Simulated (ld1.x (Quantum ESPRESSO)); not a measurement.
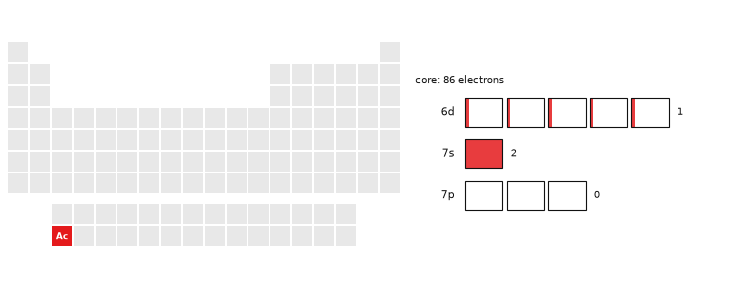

Fig. 1: Left, the place of actinium in the periodic table; right, the valence shells of the reference configuration: a box for each of the 2l + 1 orbitals, shaded by the share of the shell that is filled, with the electron count at the right.

## Pseudopotential generation, with input and output: Ac

System: actinium (Ac, Z = 89), core [Rn], reference valence 6d1 7s2 7p0, valence charge 3.
Method: ultrasoft potential, PBEsol, scalar-relativistic, made with ld1.x (Quantum ESPRESSO) 7.5.

### The input
```
&input
   title='Ac', zed=89., rel=1, dft='PBESOL', iswitch=3,
   config='[Rn] 5f-2 6d1 7s2 7p0',
   nld=4, rlderiv=5.10, eminld=-2.0, emaxld=5.0, deld=0.02
 /
 &inputp
   pseudotype=3, tm=.true., lloc=-1, rcloc=4.15,
   nlcc=.false.,
   file_pseudopw='Ac.UPF', file_wfcaegen='ae.wfc', file_wfcncgen='nc.wfc', file_beta='beta', file_chi='chi', file_wfcusgen='us.wfc'
 /
8
7S  1  0   2.00   0.00  2.60  3.15  0.0
7S  1  0   0.00   3.85  2.60  3.15  0.0
7P  2  1   0.00   0.00  3.85  4.30  0.0
7P  2  1   0.00   0.30  3.85  4.30  0.0
6D  3  2   1.00   0.00  3.60  4.70  0.0
6D  3  2   0.00   2.90  3.60  4.70  0.0
5F  4  3  -2.00   0.10  3.55  4.25  0.0
5F  4  3  -2.00   0.85  3.55  4.25  0.0
 &test
   configts(1)='6d1 7s2 7p0'
 /
```

Hardware: 1 CPU thread, shared host.

Command:
```bash
ld1.x < Ac.in > Ac.out
```

### The program's output
```
Program LD1 v.7.5
     --------------------------- All-electron run ----------------------------

     Ac
     scalar relativistic calculation

     atomic number is 89.00
     dft =PBESOL   lsd =0 sic =0 latt =0  beta=0.20 tr2=1.0E-14
     Exchange-correlation= PBESOL
                           (   1   4  10   8   0   0   0)
     mesh =1289 r(mesh) = 100.62127 a.u. xmin = -7.00 dx = 0.01250
     1 Ry =  13.60569312 eV, c = 137.03599908

     n l     nl                  e(Ry)          e(Ha)          e(eV)
     1 0     1S 1( 2.00)     -7870.9369     -3935.4684   -107089.5519
     2 0     2S 1( 2.00)     -1453.0491      -726.5246    -19769.7402
     2 1     2P 1( 6.00)     -1219.7391      -609.8696    -16595.3965
     3 0     3S 1( 2.00)      -362.3297      -181.1649     -4929.7470
     3 1     3P 1( 6.00)      -297.0282      -148.5141     -4041.2748
     4 0     4S 1( 2.00)       -90.0001       -45.0001     -1224.5139
     4 1     4P 1( 6.00)       -68.6513       -34.3257      -934.0486
     3 2     3D 1(10.00)      -237.6072      -118.8036     -3232.8112
     5 0     5S 1( 2.00)       -19.3121        -9.6561      -262.7550
     5 1     5P 1( 6.00)       -12.8668        -6.4334      -175.0611
     4 2     4D 1(10.00)       -46.2327       -23.1164      -629.0286
     6 0     6S 1( 2.00)        -2.9875        -1.4938       -40.6476
     5 2     5D 1(10.00)        -5.8872        -2.9436       -80.1000
     4 3     4F 1(14.00)       -22.1075       -11.0537      -300.7878
     6 1     6P 1( 6.00)        -1.4802        -0.7401       -20.1393
     6 2     6D 1( 1.00)        -0.1668        -0.0834        -2.2697
     7 0     7S 1( 2.00)        -0.2921        -0.1460        -3.9741
     7 1     7P 1( 0.00)        -0.0856        -0.0428        -1.1644

     final scf error:  5.6E-15 reached in  31 iterations

     Etot =  -51394.888394 Ry,  -25697.444197 Ha, -699263.079574 eV

     Ekin =   59714.140018 Ry,   29857.070009 Ha,  812452.264188 eV
     Encl = -129502.244653 Ry,  -64751.122327 Ha,-1761967.799492 eV
     Eh   =   19270.016174 Ry,    9635.008087 Ha,  262181.926533 eV
     Exc  =    -876.799932 Ry,    -438.399966 Ha,  -11929.470804 eV

     normalization and overlap integrals

     s(1S/1S) =  1.000000  <r> =   0.0143  <r2> =    0.0003  r(max) =   0.0086
     s(2S/2S) =  1.000000  <r> =   0.0602  <r2> =    0.0043  r(max) =   0.0510
     s(2P/2P) =  1.000000  <r> =   0.0556  <r2> =    0.0038  r(max) =   0.0428
     s(3S/3S) =  1.000000  <r> =   0.1552  <r2> =    0.0276  r(max) =   0.1439
     s(3P/3P) =  1.000000  <r> =   0.1588  <r2> =    0.0293  r(max) =   0.1457
     s(4S/4S) =  1.000000  <r> =   0.3377  <r2> =    0.1286  r(max) =   0.3203
     s(4P/4P) =  1.000000  <r> =   0.3626  <r2> =    0.1493  r(max) =   0.3409
     s(3D/3D) =  1.000000  <r> =   0.1442  <r2> =    0.0243  r(max) =   0.1193
     s(5S/5S) =  1.000000  <r> =   0.7138  <r2> =    0.5694  r(max) =   0.6696
     s(5P/5P) =  1.000000  <r> =   0.8047  <r2> =    0.7268  r(max) =   0.7493
     s(4D/4D) =  1.000000  <r> =   0.3774  <r2> =    0.1640  r(max) =   0.3452
     s(6S/6S) =  1.000000  <r> =   1.5983  <r2> =    2.8541  r(max) =   1.4533
     s(5D/5D) =  1.000000  <r> =   0.9609  <r2> =    1.0501  r(max) =   0.8597
     s(4F/4F) =  1.000000  <r> =   0.3788  <r2> =    0.1688  r(max) =   0.3009
     s(6P/6P) =  1.000000  <r> =   1.9754  <r2> =    4.3959  r(max) =   1.7531
     s(6D/6D) =  1.000000  <r> =   3.5440  <r2> =   14.9738  r(max) =   2.6482
     s(7S/7S) =  1.000000  <r> =   4.3168  <r2> =   21.0040  r(max) =   3.7579
     s(7P/7P) =  1.000000  <r> =   6.2534  <r2> =   44.7730  r(max) =   5.2011

     ------------------------ End of All-electron run ------------------------

     --------------------- Generating US pseudopotential ---------------------

      Generating local potential from pseudized AE potential:
      Matching radius rcloc =   4.1500

      Local pseudo, rcloc= 4.102 Estimated cut-off energy=     3.79 Ry

      Wfc   7S  rcut= 2.615  Using Troullier-Martins method
      Wfc-us  7S rcutus= 3.115  Estimated cut-off energy=    12.28 Ry

      Wfc   7S  rcut= 2.615  Using Troullier-Martins method
      Wfc-us  7S rcutus= 3.115  Estimated cut-off energy=     9.76 Ry

      Wfc   7P  rcut= 3.805  Using Troullier-Martins method
      Wfc-us  7P rcutus= 4.312  Estimated cut-off energy=     3.82 Ry

      Wfc   7P  rcut= 3.805  Using Troullier-Martins method
      Wfc-us  7P rcutus= 4.312  Estimated cut-off energy=     4.31 Ry

      Wfc   6D  rcut= 3.620  Using Troullier-Martins method
      Wfc-us  6D rcutus= 4.648  Estimated cut-off energy=     5.42 Ry

      Wfc   6D  rcut= 3.620  Using Troullier-Martins method
      Wfc-us  6D rcutus= 4.648  Estimated cut-off energy=     9.29 Ry

      Wfc   5F  rcut= 3.530  Using Troullier-Martins method
      Wfc-us  5F rcutus= 4.205  Estimated cut-off energy=    14.48 Ry

      Wfc   5F  rcut= 3.530  Using Troullier-Martins method
      Wfc-us  5F rcutus= 4.205  Estimated cut-off energy=     8.60 Ry

       Warning: n=1, l=0 expected 0 nodes, found 1
       Setting wfc to zero for this iteration
       (This warning will only be printed once per wavefunction)

       Zero norm: self consistency problem; state:  2 (l=  0, j=0.0)

     ------------------- End of pseudopotential generation -------------------

     --------------------------- All-electron run ----------------------------

     Ac
     scalar relativistic calculation

     atomic number is 89.00
     dft =PBESOL   lsd =0 sic =0 latt =0  beta=0.20 tr2=1.0E-14
     Exchange-correlation= PBESOL
                           (   1   4  10   8   0   0   0)
     mesh =1289 r(mesh) = 100.62127 a.u. xmin = -7.00 dx = 0.01250
     1 Ry =  13.60569312 eV, c = 137.03599908

     n l     nl                  e(Ry)          e(Ha)          e(eV)
     1 0     1S 1( 2.00)     -7870.9369     -3935.4684   -107089.5519
     2 0     2S 1( 2.00)     -1453.0491      -726.5246    -19769.7402
     2 1     2P 1( 6.00)     -1219.7391      -609.8696    -16595.3965
     3 0     3S 1( 2.00)      -362.3297      -181.1649     -4929.7470
     3 1     3P 1( 6.00)      -297.0282      -148.5141     -4041.2748
     4 0     4S 1( 2.00)       -90.0001       -45.0001     -1224.5139
     4 1     4P 1( 6.00)       -68.6513       -34.3257      -934.0486
     3 2     3D 1(10.00)      -237.6072      -118.8036     -3232.8112
     5 0     5S 1( 2.00)       -19.3121        -9.6561      -262.7550
     5 1     5P 1( 6.00)       -12.8668        -6.4334      -175.0611
     4 2     4D 1(10.00)       -46.2327       -23.1164      -629.0286
     6 0     6S 1( 2.00)        -2.9875        -1.4938       -40.6476
     5 2     5D 1(10.00)        -5.8872        -2.9436       -80.1000
     4 3     4F 1(14.00)       -22.1075       -11.0537      -300.7878
     6 1     6P 1( 6.00)        -1.4802        -0.7401       -20.1393
     6 2     6D 1( 1.00)        -0.1668        -0.0834        -2.2697
     7 0     7S 1( 2.00)        -0.2921        -0.1460        -3.9741
     7 1     7P 1( 0.00)        -0.0856        -0.0428        -1.1644

     final scf error:  5.6E-15 reached in  31 iterations

     Etot =  -51394.888394 Ry,  -25697.444197 Ha, -699263.079574 eV

     Ekin =   59714.140018 Ry,   29857.070009 Ha,  812452.264188 eV
     Encl = -129502.244653 Ry,  -64751.122327 Ha,-1761967.799492 eV
     Eh   =   19270.016174 Ry,    9635.008087 Ha,  262181.926533 eV
     Exc  =    -876.799932 Ry,    -438.399966 Ha,  -11929.470804 eV

     normalization and overlap integrals

     s(1S/1S) =  1.000000  <r> =   0.0143  <r2> =    0.0003  r(max) =   0.0086
     s(2S/2S) =  1.000000  <r> =   0.0602  <r2> =    0.0043  r(max) =   0.0510
     s(2P/2P) =  1.000000  <r> =   0.0556  <r2> =    0.0038  r(max) =   0.0428
     s(3S/3S) =  1.000000  <r> =   0.1552  <r2> =    0.0276  r(max) =   0.1439
     s(3P/3P) =  1.000000  <r> =   0.1588  <r2> =    0.0293  r(max) =   0.1457
     s(4S/4S) =  1.000000  <r> =   0.3377  <r2> =    0.1286  r(max) =   0.3203
     s(4P/4P) =  1.000000  <r> =   0.3626  <r2> =    0.1493  r(max) =   0.3409
     s(3D/3D) =  1.000000  <r> =   0.1442  <r2> =    0.0243  r(max) =   0.1193
     s(5S/5S) =  1.000000  <r> =   0.7138  <r2> =    0.5694  r(max) =   0.6696
     s(5P/5P) =  1.000000  <r> =   0.8047  <r2> =    0.7268  r(max) =   0.7493
     s(4D/4D) =  1.000000  <r> =   0.3774  <r2> =    0.1640  r(max) =   0.3452
     s(6S/6S) =  1.000000  <r> =   1.5983  <r2> =    2.8541  r(max) =   1.4533
     s(5D/5D) =  1.000000  <r> =   0.9609  <r2> =    1.0501  r(max) =   0.8597
     s(4F/4F) =  1.000000  <r> =   0.3788  <r2> =    0.1688  r(max) =   0.3009
     s(6P/6P) =  1.000000  <r> =   1.9754  <r2> =    4.3959  r(max) =   1.7531
     s(6D/6D) =  1.000000  <r> =   3.5440  <r2> =   14.9738  r(max) =   2.6482
     s(7S/7S) =  1.000000  <r> =   4.3168  <r2> =   21.0040  r(max) =   3.7579
     s(7P/7P) =  1.000000  <r> =   6.2534  <r2> =   44.7730  r(max) =   5.2011

     ------------------------ End of All-electron run ------------------------

     Computing logarithmic derivative in   5.10455
       Zero norm: self consistency problem; state:  2 (l=  0, j=0.0)
       Zero norm: self consistency problem; state:  2 (l=  0, j=0.0)
       Zero norm: self consistency problem; state:  2 (l=  0, j=0.0)
       Zero norm: self consistency problem; state:  2 (l=  0, j=0.0)

       Warning: n=3, l=2 expected 0 nodes, found 2
       Setting wfc to zero for this iteration
       (This warning will only be printed once per wavefunction)

       Zero norm: self consistency problem; state:  1 (l=  2, j=0.0)
       Zero norm: self consistency problem; state:  2 (l=  0, j=0.0)
       Zero norm: self consistency problem; state:  1 (l=  2, j=0.0)
       Zero norm: self consistency problem; state:  2 (l=  0, j=0.0)
       Zero norm: self consistency problem; state:  2 (l=  0, j=0.0)
       Zero norm: self consistency problem; state:  1 (l=  2, j=0.0)
       Zero norm: self consistency problem; state:  2 (l=  0, j=0.0)
       Zero norm: self consistency problem; state:  1 (l=  2, j=0.0)
       Zero norm: self consistency problem; state:  1 (l=  2, j=0.0)
       Zero norm: self consistency problem; state:  2 (l=  0, j=0.0)
       Zero norm: self consistency problem; state:  1 (l=  2, j=0.0)
       Zero norm: self consistency problem; state:  1 (l=  2, j=0.0)
       Zero norm: self consistency problem; state:  2 (l=  0, j=0.0)
       Zero norm: self consistency problem; state:  1 (l=  2, j=0.0)
       Zero norm: self consistency problem; state:  2 (l=  0, j=0.0)
       Zero norm: self consistency problem; state:  1 (l=  2, j=0.0)
       Zero norm: self consistency problem; state:  2 (l=  0, j=0.0)
       Zero norm: self consistency problem; state:  1 (l=  2, j=0.0)
       Zero norm: self consistency problem; state:  1 (l=  2, j=0.0)
       Zero norm: self consistency problem; state:  1 (l=  2, j=0.0)
       Zero norm: self consistency problem; state:  2 (l=  0, j=0.0)
       Zero norm: self consistency problem; state:  1 (l=  2, j=0.0)
       Zero norm: self consistency problem; state:  2 (l=  0, j=0.0)
       Zero norm: self consistency problem; state:  1 (l=  2, j=0.0)
       Zero norm: self consistency problem; state:  1 (l=  2, j=0.0)
       Zero norm: self consistency problem; state:  1 (l=  2, j=0.0)
       Zero norm: self consistency problem; state:  2 (l=  0, j=0.0)
       Zero norm: self consistency problem; state:  1 (l=  2, j=0.0)
       Zero norm: self consistency problem; state:  2 (l=  0, j=0.0)
       Zero norm: self consistency problem; state:  1 (l=  2, j=0.0)
       Zero norm: self consistency problem; state:  1 (l=  2, j=0.0)
       Zero norm: self consistency problem; state:  1 (l=  2, j=0.0)
       Zero norm: self consistency problem; state:  1 (l=  2, j=0.0)
       Zero norm: self consistency problem; state:  1 (l=  2, j=0.0)
       Zero norm: self consistency problem; state:  1 (l=  2, j=0.0)
       Zero norm: self consistency problem; state:  1 (l=  2, j=0.0)
       Zero norm: self consistency problem; state:  2 (l=  0, j=0.0)
       Zero norm: self consistency problem; state:  1 (l=  2, j=0.0)
       Zero norm: self consistency problem; state:  1 (l=  2, j=0.0)
       Zero norm: self consistency problem; state:  2 (l=  0, j=0.0)
       Zero norm: self consistency problem; state:  1 (l=  2, j=0.0)
       Zero norm: self consistency problem; state:  2 (l=  0, j=0.0)
       Zero norm: self consistency problem; state:  1 (l=  2, j=0.0)
       Zero norm: self consistency problem; state:  1 (l=  2, j=0.0)
       Zero norm: self consistency problem; state:  1 (l=  2, j=0.0)
       Zero norm: self consistency problem; state:  1 (l=  2, j=0.0)
       Zero norm: self consistency problem; state:  2 (l=  0, j=0.0)
       Zero norm: self consistency problem; state:  1 (l=  2, j=0.0)
       Zero norm: self consistency problem; state:  2 (l=  0, j=0.0)
       Zero norm: self consistency problem; state:  2 (l=  0, j=0.0)
       Zero norm: self consistency problem; state:  1 (l=  2, j=0.0)
       Zero norm: self consistency problem; state:  2 (l=  0, j=0.0)
       Zero norm: self consistency problem; state:  1 (l=  2, j=0.0)
       Zero norm: self consistency problem; state:  2 (l=  0, j=0.0)
       Zero norm: self consistency problem; state:  1 (l=  2, j=0.0)
       Zero norm: self consistency problem; state:  1 (l=  2, j=0.0)
       Zero norm: self consistency problem; state:  2 (l=  0, j=0.0)
       Zero norm: self consistency problem; state:  1 (l=  2, j=0.0)
       Zero norm: self consistency problem; state:  2 (l=  0, j=0.0)
       Zero norm: self consistency problem; state:  1 (l=  2, j=0.0)

 %%%%%%%%%%%%%%%%%%%%%%%%%%%%%%%%%%%%%%%%%%%%%%%%%%%%%%%%%%%%%%%%%%%%%%%%%%%%%%
     Error in routine chargeps (1):
     negative rho
 %%%%%%%%%%%%%%%%%%%%%%%%%%%%%%%%%%%%%%%%%%%%%%%%%%%%%%%%%%%%%%%%%%%%%%%%%%%%%%

     stopping ...
```

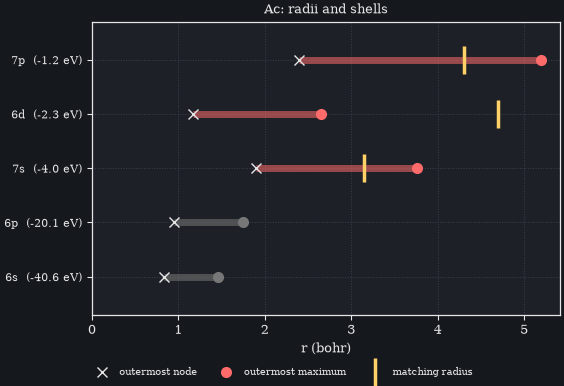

Fig. 2: Outer shells of the all-electron reference atom: each bar runs from the outermost node (or the nucleus) to the outermost maximum of u(r); the tick is the radius chosen for the pseudo-wave. Shells without a tick have no pseudo-wave of their own. Levels, nodes and maxima are from ld1.x, scalar-relativistic.

- Radii against the shells: 7s: 3.15 bohr, between node and maximum; 6d: 4.70 bohr, outside the maximum; 7p: 4.30 bohr, between node and maximum.

### Outcome

| quantity | value |
| --- | --- |
| outcome | ended with an error |
| wall time | 2.9 s |

### Diagnosis

The generator stopped with the message “chargeps: negative rho”. In words: the spherical valence density built from the smooth waves and the augmentation charge turned negative at some radius.
